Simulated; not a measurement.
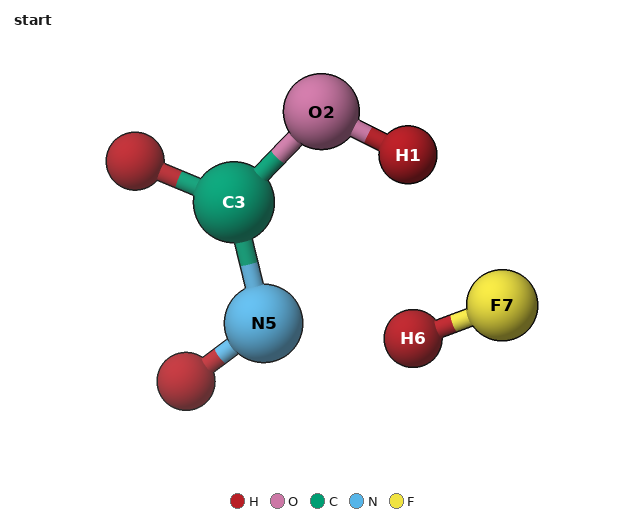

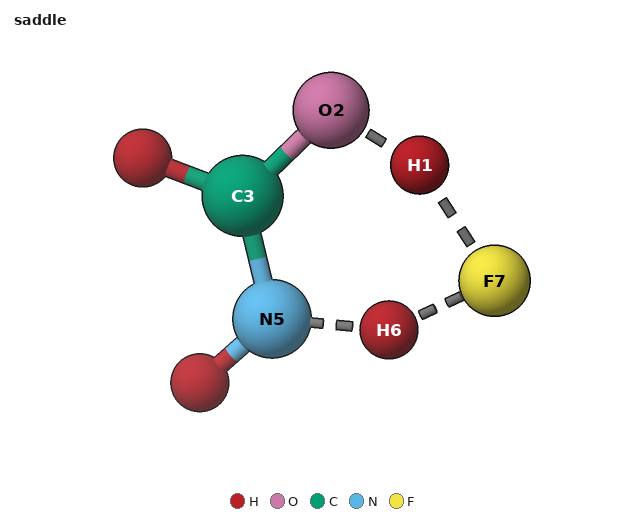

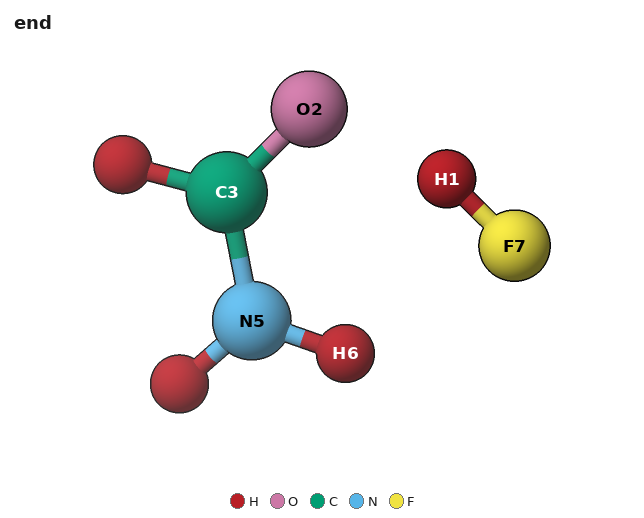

A saddle point and the two end points reached downhill from it. Broken sticks mark bonds that form or break. Charge 0, singlet. Geometries: PBE0-D4/def2-TZVP; all other levels are single points on them, and energies count from the start as drawn. Program: an electronic-structure code. In CBS estimates cores are frozen, and CCSD(T) − MP2 is taken in the smaller basis.

Which bonds form and which break from start to end?

Formed: H1–F7, N5–H6; broken: H1–O2, H6–F7. At the saddle point H1···F7 is 1.40 Å, N5···H6 is 1.21 Å, H1···O2 is 1.06 Å, H6···F7 is 1.21 Å.

Give the electronic barrier and the reaction energy from start to end in kcal/mol (no zero-point energy) with CCSD(T)/CBS (MP2 limit from def2-TZVPP and def2-QZVPP plus CCSD(T) − MP2); PBE-QIDH (frozen core)/def2-TZVPP; B3LYP-D4/6-31G; r2SCAN0-D4/def2-TZVPP.

```csv
level,barrier,reaction energy
CCSD(T)/CBS (MP2 limit from def2-TZVPP and def2-QZVPP plus CCSD(T) − MP2),5.4,−9.7
PBE-QIDH (frozen core)/def2-TZVPP,4.3,−10.5
B3LYP-D4/6-31G,−1.8,−14.8
r2SCAN0-D4/def2-TZVPP,3.5,−10.5
```

Where the saddle lies below an end point, that level has no barrier at this geometry, which was found with another level.

Timing: 9 of the runs behind this (inputs of 8 atoms) took 0.35 to 2.2 s of wall time each (median 1.7 s), on 2 threads of Intel Xeon 6975P-C. For example: B3LYP-D4/6-31G (3 runs), 0.35 to 0.4 s each; r2SCAN0-D4/def2-TZVPP (3 runs), 1.6 to 1.7 s each. Each time covers all that its run computed. The hosts were shared with other jobs. The program was a development build.
